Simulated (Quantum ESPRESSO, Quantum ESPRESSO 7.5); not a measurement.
# 1T-CaI2, 1 layer: vacuum convergence

Wanted: the cheapest sound input for 1T-CaI2, 1 layer, from a series that sets result against time.

Main program and level: Quantum ESPRESSO 7.5; plane-wave DFT, PBE, SG15 norm-conserving pseudopotentials.

## Step 1: Set-up

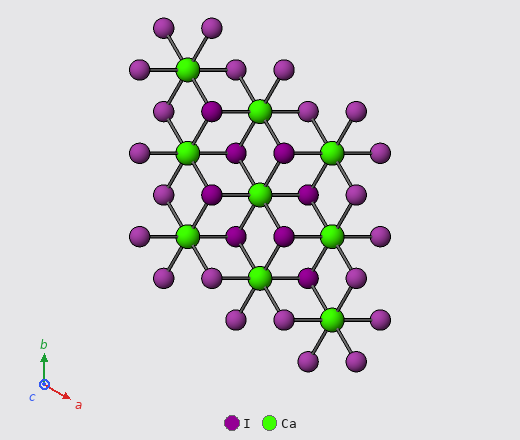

Start, viewed from above; iodine purple, calcium green. 2×2×1 cells are drawn. Some periodic images of atoms are drawn too.

The cell holds 3 atoms: 2 I and 1 Ca. Cell: a = 4.550 Å, b = 4.550 Å, c = 27.224 Å, α = 90.0°, β = 90.0°, γ = 120.0°. It derives from CaI2. Vacuum lies along c.

Coordinates:

```cif
data_structure
_symmetry_space_group_name_H-M 'P 1'
_symmetry_Int_Tables_number 1
_cell_length_a 4.5500
_cell_length_b 4.5500
_cell_length_c 27.2236
_cell_angle_alpha 90.000
_cell_angle_beta 90.000
_cell_angle_gamma 120.000
_cell_volume 488.09
loop_
_atom_site_label
_atom_site_type_symbol
_atom_site_fract_x
_atom_site_fract_y
_atom_site_fract_z
_atom_site_occupancy
I1 I 0.66667 0.33333 0.44079 1
Ca2 Ca 0.00000 0.00000 0.50000 1
I3 I 0.33333 0.66667 0.55921 1
```

This sheet is a model structure: its symmetry is held, and its stability is not tested here.

## Step 2: Ground state: 24 Å of vacuum

The first run is the reference of the series.

c0.in reads:

```
&control
  prefix = 'c0'
  outdir = './out'
  pseudo_dir = './pseudo'
  calculation = 'scf'
  tprnfor = .true.
/
&system
  ibrav = 0
  nat = 3
  ntyp = 2
  ecutwfc = 60
  ecutrho = 240
  occupations = 'smearing'
  smearing = 'fd'
  degauss = 0.004
/
&electrons
  conv_thr = 1e-07
  mixing_beta = 0.4
  electron_maxstep = 120
  mixing_mode = 'local-TF'
/
ATOMIC_SPECIES
  I   126.9045  I_ONCV_PBE-1.2.upf
  Ca  40.0780  Ca_ONCV_PBE-1.2.upf
CELL_PARAMETERS angstrom
  4.55000000000000 0.00000000000000 0.00000000000000
  -2.27500000000000 3.94041558721920 0.00000000000000
  0.00000000000000 0.00000000000000 27.22359468089068
ATOMIC_POSITIONS crystal
  I   0.666666666667 0.333333333333 0.440794103081
  Ca  0.000000000000 0.000000000000 0.500000000000
  I   0.333333333333 0.666666666667 0.559205896919
K_POINTS automatic
  6 6 1 0 0 0
```

Run with:

```
> OMP_NUM_THREADS=1 mpirun -n 4 pw.x -nk 2 -in c0.in > c0.out
```

Output:

```text
Program PWSCF v.7.5 starts
[citation notice left out]

     Parallel version (MPI & OpenMP), running on       4 processor cores
     Number of MPI processes:                 4
     Threads/MPI process:                     1

     MPI processes distributed on     1 nodes
[...]
Current dimensions of program PWSCF are:
     Max number of different atomic species (ntypx) = 10
     Max number of k-points (npk) =  40000
     Max angular momentum in pseudopotentials (lmaxx) =  4
     Message from routine setup:
     using ibrav=0 with symmetry is DISCOURAGED, use correct ibrav instead

     K-points division:     npool     =       2
     R & G space division:  proc/nbgrp/npool/nimage =       2
     Subspace diagonalization in iterative solution of the eigenvalue problem:
     a serial algorithm will be used

     Parallelization info
     --------------------
     sticks:   dense  smooth     PW     G-vecs:    dense   smooth      PW
     Min         618     618    174               103379   103379   15552
     Max         619     619    175               103382   103382   15567
     Sum        1237    1237    349               206761   206761   31119

     Using Slab Decomposition

     bravais-lattice index     =            0
     lattice parameter (alat)  =       8.5983  a.u.
     unit-cell volume          =    3293.7869 (a.u.)^3
     number of atoms/cell      =            3
     number of atomic types    =            2
     number of electrons       =        44.00
     number of Kohn-Sham states=           26
     kinetic-energy cutoff     =      60.0000  Ry
     charge density cutoff     =     240.0000  Ry
     scf convergence threshold =      1.0E-07
     mixing beta               =       0.4000
     number of iterations used =            8  local-TF  mixing
     Exchange-correlation= PBE
                           (   1   4   3   4   0   0   0)

     celldm(1)=   8.598254  celldm(2)=   0.000000  celldm(3)=   0.000000
     celldm(4)=   0.000000  celldm(5)=   0.000000  celldm(6)=   0.000000

     crystal axes: (cart. coord. in units of alat)
               a(1) = (   1.000000   0.000000   0.000000 )
               a(2) = (  -0.500000   0.866025   0.000000 )
               a(3) = (   0.000000   0.000000   5.983208 )

     reciprocal axes: (cart. coord. in units 2 pi/alat)
               b(1) = (  1.000000  0.577350 -0.000000 )
               b(2) = (  0.000000  1.154701  0.000000 )
               b(3) = (  0.000000 -0.000000  0.167134 )

     PseudoPot. # 1 for I  read from file:
     ./pseudo/I_ONCV_PBE-1.2.upf
     Pseudo is Norm-conserving, Zval = 17.0
     Generated using ONCVPSP code by D. R. Hamann
     Using radial grid of  602 points,  6 beta functions with:
                l(1) =   0
                l(2) =   0
                l(3) =   1
                l(4) =   1
                l(5) =   2
                l(6) =   2

     PseudoPot. # 2 for Ca read from file:
     ./pseudo/Ca_ONCV_PBE-1.2.upf
     Pseudo is Norm-conserving, Zval = 10.0
     Generated using ONCVPSP code by D. R. Hamann
     Using radial grid of  602 points,  6 beta functions with:
                l(1) =   0
                l(2) =   0
                l(3) =   1
                l(4) =   1
                l(5) =   2
                l(6) =   2

     atomic species   valence    mass     pseudopotential
     I                17.00   126.90450     I ( 1.00)
     Ca               10.00    40.07800     Ca( 1.00)

     12 Sym. Ops., with inversion, found

   Cartesian axes

     site n.     atom                  positions (alat units)
         1        I      tau(   1) = (   0.5000000   0.2886751   2.6373626  )
         2        Ca     tau(   2) = (   0.0000000   0.0000000   2.9916038  )
         3        I      tau(   3) = (  -0.0000000   0.5773503   3.3458450  )

     number of k points=     7  Fermi-Dirac smearing, width (Ry)=  0.0040
                       cart. coord. in units 2pi/alat
        k(    1) = (   0.0000000   0.0000000   0.0000000), wk =   0.0555556
        k(    2) = (   0.0000000   0.1924501   0.0000000), wk =   0.3333333
        k(    3) = (   0.0000000   0.3849002   0.0000000), wk =   0.3333333
        k(    4) = (   0.0000000  -0.5773503   0.0000000), wk =   0.1666667
        k(    5) = (   0.1666667   0.2886751   0.0000000), wk =   0.3333333
        k(    6) = (   0.1666667   0.4811252   0.0000000), wk =   0.6666667
        k(    7) = (   0.3333333   0.5773503   0.0000000), wk =   0.1111111

     Dense  grid:   206761 G-vectors     FFT dimensions: (  45,  45, 256)

     Estimated max dynamical RAM per process >     147.28 MB

     Estimated total dynamical RAM >     538.65 MB

     Initial potential from superposition of free atoms

     starting charge      43.7471, renormalised to      44.0000

     negative rho (up, down):  5.838E-04 0.000E+00
     Starting wfcs are random

     total cpu time spent up to now is        0.9 secs

     per-process dynamical memory:    83.2 Mb

     Self-consistent Calculation

     iteration #  1     ecut=    60.00 Ry     beta= 0.40
     Davidson diagonalization with overlap
     ethr =  1.00E-02,  avg # of iterations = 14.1

     Threshold (ethr) on eigenvalues was too large:
     Diagonalizing with lowered threshold

     Davidson diagonalization with overlap
     ethr =  5.37E-05,  avg # of iterations = 14.6

     negative rho (up, down):  2.266E-04 0.000E+00

     total cpu time spent up to now is       12.0 secs

     total energy              =    -471.46731585 Ry
     estimated scf accuracy    <       0.01851531 Ry

     iteration #  2     ecut=    60.00 Ry     beta= 0.40
[...]
negative rho (up, down):  2.927E-04 0.000E+00

[...]
total energy              =    -471.46691318 Ry
     estimated scf accuracy    <       0.00965624 Ry

     iteration #  3     ecut=    60.00 Ry     beta= 0.40
[...]
negative rho (up, down):  1.805E-04 0.000E+00

[...]
total energy              =    -471.46833682 Ry
     estimated scf accuracy    <       0.00012592 Ry

     iteration #  4     ecut=    60.00 Ry     beta= 0.40
[...]
negative rho (up, down):  5.752E-05 0.000E+00

[...]
total energy              =    -471.46836927 Ry
     estimated scf accuracy    <       0.00010626 Ry

     iteration #  5     ecut=    60.00 Ry     beta= 0.40
[...]
negative rho (up, down):  1.301E-07 0.000E+00

[...]
total energy              =    -471.46838362 Ry
     estimated scf accuracy    <       0.00002722 Ry

     iteration #  6     ecut=    60.00 Ry     beta= 0.40
[...]
total energy              =    -471.46838733 Ry
     estimated scf accuracy    <       0.00000396 Ry

     iteration #  7     ecut=    60.00 Ry     beta= 0.40
[...]
total energy              =    -471.46838731 Ry
     estimated scf accuracy    <       0.00000151 Ry

     iteration #  8     ecut=    60.00 Ry     beta= 0.40
[...]
total energy              =    -471.46838781 Ry
     estimated scf accuracy    <       0.00000031 Ry

     iteration #  9     ecut=    60.00 Ry     beta= 0.40
[...]
total energy              =    -471.46838803 Ry
     estimated scf accuracy    <       0.00000016 Ry

     iteration # 10     ecut=    60.00 Ry     beta= 0.40
[...]
End of self-consistent calculation

          k = 0.0000 0.0000 0.0000 ( 25939 PWs)   bands (ev):

   -47.1098 -47.1098 -47.1097 -47.1097 -47.0844 -47.0844 -47.0840 -47.0840
   -47.0720 -47.0720 -43.3908 -24.4359 -24.3907 -24.3907 -15.1058 -14.6464
    -5.8074  -4.7998  -4.7998  -4.0804  -3.9565  -3.9565   0.6848   0.7515
     0.7515   1.5123

          k = 0.0000 0.1925 0.0000 ( 25919 PWs)   bands (ev):

   -47.1098 -47.1097 -47.1097 -47.1096 -47.0845 -47.0844 -47.0840 -47.0840
   -47.0720 -47.0719 -43.3903 -24.4330 -24.4013 -24.3926 -15.0196 -14.6440
    -5.7185  -5.1760  -4.8012  -4.4888  -4.1217  -3.9372   0.5377   1.0331
     1.2539   1.5197

          k = 0.0000 0.3849 0.0000 ( 25826 PWs)   bands (ev):

   -47.1099 -47.1097 -47.1096 -47.1095 -47.0845 -47.0845 -47.0841 -47.0839
   -47.0719 -47.0719 -43.3893 -24.4283 -24.4210 -24.3965 -14.8318 -14.6468
    -5.9006  -5.5773  -4.8351  -4.7850  -4.4324  -4.0986   0.2503   1.5009
     1.5249   1.9476

          k = 0.0000-0.5774 0.0000 ( 25780 PWs)   bands (ev):

   -47.1099 -47.1097 -47.1095 -47.1095 -47.0845 -47.0845 -47.0841 -47.0839
   -47.0719 -47.0719 -43.3888 -24.4341 -24.4226 -24.3985 -14.6911 -14.6904
    -6.2088  -5.6749  -4.7296  -4.6208  -4.5201  -4.4761   0.1335   1.4233
     1.6904   2.2455

          k = 0.1667 0.2887 0.0000 ( 25863 PWs)   bands (ev):

   -47.1098 -47.1097 -47.1096 -47.1096 -47.0845 -47.0844 -47.0841 -47.0840
   -47.0719 -47.0719 -43.3896 -24.4286 -24.4149 -24.3976 -14.8830 -14.6430
    -5.7189  -5.4691  -4.9723  -4.7944  -4.4062  -3.9939   0.7634   0.8516
     1.6313   1.7748

          k = 0.1667 0.4811 0.0000 ( 25825 PWs)   bands (ev):

   -47.1099 -47.1096 -47.1096 -47.1095 -47.0846 -47.0844 -47.0842 -47.0839
   -47.0719 -47.0719 -43.3888 -24.4281 -24.4229 -24.4042 -14.7265 -14.6553
    -6.0095  -5.6268  -5.1185  -4.6883  -4.6415  -4.2824   0.5786   1.2881
     1.5216   2.1121

[...]
the Fermi energy is    -1.9394 ev

!    total energy              =    -471.46838829 Ry
     estimated scf accuracy    <       0.00000005 Ry
     smearing contrib. (-TS)   =       0.00000000 Ry
     internal energy E=F+TS    =    -471.46838829 Ry

     The total energy is F=E-TS. E is the sum of the following terms:
     one-electron contribution =   -2381.14491792 Ry
     hartree contribution      =    1175.34118158 Ry
     xc contribution           =     -49.66460505 Ry
     ewald contribution        =     783.99995311 Ry

     convergence has been achieved in  10 iterations

     Forces acting on atoms (cartesian axes, Ry/au):

     atom    1 type  1   force =     0.00000000   -0.00000000   -0.02058822
     atom    2 type  2   force =     0.00000000    0.00000000    0.00000000
     atom    3 type  1   force =     0.00000000   -0.00000000    0.02058822

     Total force =     0.029116     Total SCF correction =     0.001066

[...]
=------------------------------------------------------------------------------=
   JOB DONE.
=------------------------------------------------------------------------------=
```

Elapsed: 36 s, on 4 MPI ranks of Arm Neoverse V2, shared host; peak memory 0.63 GiB; 2.4 min of CPU time.

Numbers from this step:

- free energy: -6414.6542 eV
- Fermi energy: -1.939 eV
- valence top, on the run's zero: -3.937 eV
- conduction bottom, on the run's zero: 0.1335 eV
- gap by band count: 4.071 eV

The program's own clock; routines nest. Time by routine:

```csv
routine,wall time (s),calls
PWSCF,34.89,1
electrons,33.81,1
c_bands,24.42,11
cegterg,23.32,44
h_psi,19.83,274
fftw,18.79,8626
vloc_psi,17.67,274
mix_rho,5.58,11
ffts,3.34,1118
sum_band,3.04,11
calbec,1.13,290
add_vuspsi,1.06,274
h_psi:calbec,1.02,274
init_run,0.86,1
```

The run needed 10 iterations to bring the estimated error under 1e-07 Ry; the largest force on any atom, held or free, is 0.53 eV/Å.

## Step 3: Electrostatic potential

plot_num = 11 writes the bare and Hartree potential. It leaves out exchange and correlation, which fade slowly, so it flattens close to the surface.

c0.pot.in reads:

```
&inputpp
  prefix = 'c0'
  outdir = './out'
  filplot = 'c0.pot.dat'
  plot_num = 11
/
```

Run with:

```
> OMP_NUM_THREADS=1 mpirun -n 4 pp.x -in c0.pot.in > c0.pot.out
```

Output:

```text
[banner, memory and clock lines left out]
Program POST-PROC v.7.5 starts

          URL

     ./out/c0.save/

     IMPORTANT: XC functional enforced from input :
     Exchange-correlation= PBE
                           (   1   4   3   4   0   0   0)
     Any further DFT definition will be discarded
     Please, verify this is what you really want

     Calling punch_plot, plot_num =  11
     Writing data to file  c0.pot.dat
     Message from routine chdens:
     namelist plot not found or invalid, exiting
```

It took 0.89 s on 4 MPI ranks; peak memory 0.08 GiB.

Numbers from this step:

```
potential in the middle of the vacuum, over the valence top : 6.760 eV
```

Electrostatic potential energy of an electron; zero at the highest filled level of the SCF mesh. Potential energy, planar mean against z:

| z (Å) | potential energy, planar mean (eV) |
| --- | --- |
| 0.0 | 6.76 |
| 2.5 | 6.76 |
| 5.0 | 6.76 |
| 7.5 | 6.76 |
| 10.0 | 6.64 |
| 12.5 | -3.67 |
| 15.0 | -7.57 |
| 17.5 | 6.71 |
| 20.0 | 6.76 |
| 22.5 | 6.76 |
| 25.0 | 6.76 |

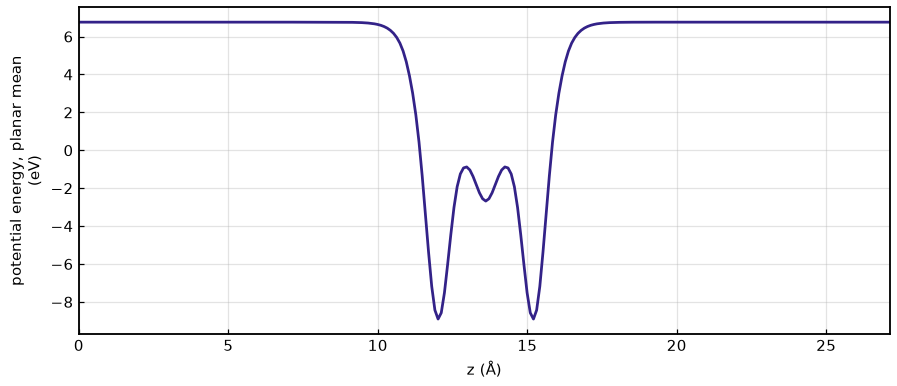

Potential energy, planar mean against z.

Inside the slab this potential holds the local part of the pseudopotentials, which can be repulsive at the nuclei; only its value in the vacuum has a meaning of its own.

## Step 4: Self-consistent run: 18 Å of vacuum

c2.in, as its differences from the input of step 2:

```diff
@@ -1,3 +1,3 @@
 &control
-  prefix = 'c0'
+  prefix = 'c2'
   outdir = './out'
@@ -29,7 +29,7 @@
   -2.27500000000000 3.94041558721920 0.00000000000000
-  0.00000000000000 0.00000000000000 27.22359468089068
+  0.00000000000000 0.00000000000000 21.22359468089068
 ATOMIC_POSITIONS crystal
-  I   0.666666666667 0.333333333333 0.440794103081
+  I   0.666666666667 0.333333333333 0.424056345559
   Ca  0.000000000000 0.000000000000 0.500000000000
-  I   0.333333333333 0.666666666667 0.559205896919
+  I   0.333333333333 0.666666666667 0.575943654441
 K_POINTS automatic
```

Run with:

```
> OMP_NUM_THREADS=1 mpirun -n 4 pw.x -nk 2 -in c2.in > c2.out
```

Output:

```text
[banner, memory and clock lines left out]
Program PWSCF v.7.5 starts
[...]
Message from routine setup:
[...]
number of electrons       =        44.00
     number of Kohn-Sham states=           26
     kinetic-energy cutoff     =      60.0000  Ry
     charge density cutoff     =     240.0000  Ry
[...]
number of k points=     7  Fermi-Dirac smearing, width (Ry)=  0.0040
[...]
Dense  grid:   161189 G-vectors     FFT dimensions: (  45,  45, 200)
[...]
negative rho (up, down):  5.241E-04 0.000E+00
     Starting wfcs are random
[...]
negative rho (up, down):  2.046E-04 0.000E+00
[...]
estimated scf accuracy    <       0.01845072 Ry
[...]
negative rho (up, down):  2.519E-04 0.000E+00
[...]
estimated scf accuracy    <       0.00963356 Ry
[...]
negative rho (up, down):  1.185E-04 0.000E+00
[...]
estimated scf accuracy    <       0.00013810 Ry
[...]
estimated scf accuracy    <       0.00011328 Ry
[...]
estimated scf accuracy    <       0.00002589 Ry
[...]
estimated scf accuracy    <       0.00000298 Ry
[...]
estimated scf accuracy    <       0.00000135 Ry
[...]
estimated scf accuracy    <       0.00000038 Ry
[...]
the Fermi energy is    -1.1413 ev
!    total energy              =    -471.46838631 Ry
     estimated scf accuracy    <       0.00000007 Ry
     smearing contrib. (-TS)   =       0.00000000 Ry
     internal energy E=F+TS    =    -471.46838631 Ry
[...]
one-electron contribution =   -1695.60090811 Ry
     hartree contribution      =     833.85985520 Ry
     xc contribution           =     -49.66461664 Ry
     ewald contribution        =     439.93728323 Ry
     convergence has been achieved in   9 iterations
[...]
Total force =     0.029151     Total SCF correction =     0.000996
[...]
```

Run time: 26 s. Hardware: 4 MPI ranks; peak memory 0.52 GiB; 1.7 min of CPU time.

Numbers from this step:

```
Fermi energy                         : -1.141 eV
valence top, on the run's zero       : -3.139 eV
conduction bottom, on the run's zero : 0.9315 eV
```

The program's own clock; routines nest. Time by routine:

```
     routine  wall time (s)  calls
       PWSCF          25.23      1
   electrons          24.36      1
     c_bands          17.88     10
     cegterg          17.09     40
       h_psi          14.48    269
        fftw          13.71   8088
    vloc_psi          12.89    269
     mix_rho           3.82     10
        ffts            2.3    994
    sum_band           2.11     10
      calbec           0.84    285
  add_vuspsi           0.78    269
h_psi:calbec           0.76    269
    init_run           0.69      1
```

## Step 5: Electrostatic potential

c2.pot.in reads:

```
&inputpp
  prefix = 'c2'
  outdir = './out'
  filplot = 'c2.pot.dat'
  plot_num = 11
/
```

Run with:

```
> OMP_NUM_THREADS=1 mpirun -n 4 pp.x -in c2.pot.in > c2.pot.out
```

It took 0.83 s on 4 MPI ranks; peak memory 0.13 GiB.

Counted from each run's own zero (the valence top), the vacuum level differs from the first run's by -0 meV.

## Step 6: SCF with pw.x: 14 Å of vacuum

c4.in, as its differences from the input of step 4:

```diff
@@ -1,3 +1,3 @@
 &control
-  prefix = 'c2'
+  prefix = 'c4'
   outdir = './out'
@@ -29,7 +29,7 @@
   -2.27500000000000 3.94041558721920 0.00000000000000
-  0.00000000000000 0.00000000000000 21.22359468089068
+  0.00000000000000 0.00000000000000 17.22359468089068
 ATOMIC_POSITIONS crystal
-  I   0.666666666667 0.333333333333 0.424056345559
+  I   0.666666666667 0.333333333333 0.406419224888
   Ca  0.000000000000 0.000000000000 0.500000000000
-  I   0.333333333333 0.666666666667 0.575943654441
+  I   0.333333333333 0.666666666667 0.593580775112
 K_POINTS automatic
```

Run with:

```
> OMP_NUM_THREADS=1 mpirun -n 4 pw.x -nk 2 -in c4.in > c4.out
```

Output:

```text
[banner, memory and clock lines left out]
Program PWSCF v.7.5 starts
[...]
Message from routine setup:
[...]
number of electrons       =        44.00
     number of Kohn-Sham states=           26
     kinetic-energy cutoff     =      60.0000  Ry
     charge density cutoff     =     240.0000  Ry
[...]
number of k points=     7  Fermi-Dirac smearing, width (Ry)=  0.0040
[...]
Dense  grid:   130757 G-vectors     FFT dimensions: (  45,  45, 162)
[...]
negative rho (up, down):  4.600E-04 0.000E+00
     Starting wfcs are random
[...]
negative rho (up, down):  1.408E-04 0.000E+00
[...]
estimated scf accuracy    <       0.01842163 Ry
[...]
negative rho (up, down):  7.610E-05 0.000E+00
[...]
estimated scf accuracy    <       0.00957923 Ry
[...]
negative rho (up, down):  6.521E-06 0.000E+00
[...]
estimated scf accuracy    <       0.00012469 Ry
[...]
negative rho (up, down):  2.775E-08 0.000E+00
[...]
estimated scf accuracy    <       0.00010324 Ry
[...]
estimated scf accuracy    <       0.00002581 Ry
[...]
estimated scf accuracy    <       0.00000310 Ry
[...]
estimated scf accuracy    <       0.00000165 Ry
[...]
estimated scf accuracy    <       0.00000038 Ry
[...]
the Fermi energy is    -0.2995 ev
!    total energy              =    -471.46838769 Ry
     estimated scf accuracy    <       0.00000004 Ry
     smearing contrib. (-TS)   =       0.00000000 Ry
     internal energy E=F+TS    =    -471.46838769 Ry
[...]
one-electron contribution =   -1251.15792381 Ry
     hartree contribution      =     612.99803879 Ry
     xc contribution           =     -49.66471697 Ry
     ewald contribution        =     216.35621431 Ry
     convergence has been achieved in   9 iterations
[...]
Total force =     0.029126     Total SCF correction =     0.000253
[...]
```

Elapsed: 22 s, on 4 MPI ranks; peak memory 0.46 GiB.

Numbers from this step:

```
Fermi energy                         : -0.2995 eV
valence top, on the run's zero       : -2.297 eV
conduction bottom, on the run's zero : 1.773 eV
```

The program's own clock; routines nest. Time by routine:

| routine | wall time (s) | calls |
| --- | --- | --- |
| PWSCF | 20.99 | 1 |
| electrons | 20.26 | 1 |
| c_bands | 14.77 | 10 |
| cegterg | 14.02 | 40 |
| h_psi | 11.94 | 248 |
| fftw | 11.4 | 8028 |
| vloc_psi | 10.66 | 248 |
| mix_rho | 3.25 | 10 |
| ffts | 2.02 | 986 |
| sum_band | 1.76 | 10 |
| calbec | 0.68 | 264 |
| add_vuspsi | 0.62 | 248 |
| h_psi:calbec | 0.61 | 248 |
| init_run | 0.58 | 1 |

(Continued in part 2 of 2.)

[Logs are printed without paths, hosts, clocks, repeated set-up lines and the standing remarks that a program may print on its own settings, such as how far it seeks lower states.]

[Hosts, paths, dates, database ids (printed as entryN), source tags and the programs' standing remarks are cut or masked in the printed files.]

[Maps of the electrostatic potential energy from the unnamed code leave out the sawtooth potential of an applied field or a dipole correction, so their vacuum need not be flat; planar profiles and work functions include it.]
